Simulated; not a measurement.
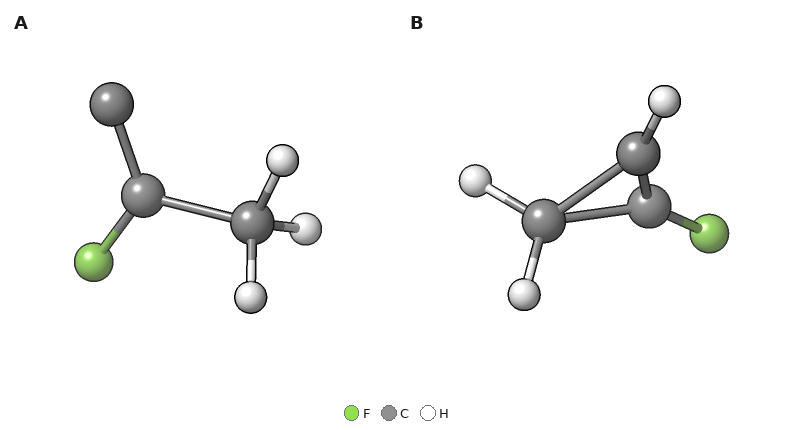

2 stationary structures of one formula. Geometries: PBE0-D4/def2-TZVP. Electronic energies: RHF-CCSD(T) (frozen core)/def2-TZVPP, without zero-point energy. No frequency run is at hand to confirm each as a minimum. Each is one conformer, not always the lowest.

Rank them by energy, lowest first.

Answer. B is lowest (Cs); A lies 135.0 kJ/mol above it (Cs).

Give E(B) − E(A) in kJ/mol at these levels too: PBE0-D4/def2-TZVP; B3LYP-D4/def2-TZVPP; PBE0-D4/def2-TZVPP; PBE-D4/def2-TZVPP; RHF-CCSD(T) (frozen core)/def2-TZVPP; ωB97M-V/def2-TZVPP; r2SCAN-D4/def2-TZVPP.

| level | E(B) − E(A) (kJ/mol) |
| --- | --- |
| PBE0-D4/def2-TZVP | −163.9 |
| B3LYP-D4/def2-TZVPP | −138.3 |
| PBE0-D4/def2-TZVPP | −163.9 |
| PBE-D4/def2-TZVPP | −168.1 |
| RHF-CCSD(T) (frozen core)/def2-TZVPP | −135.0 |
| ωB97M-V/def2-TZVPP | −137.7 |
| r2SCAN-D4/def2-TZVPP | −156.9 |

Cost: 14 timed runs behind this (inputs of 7 atoms) needed 1.7 to 29 s of wall time each (median 3.3 s), on 2 threads of Intel Xeon Platinum 8259CL. The hosts were shared, and the program was a development build.
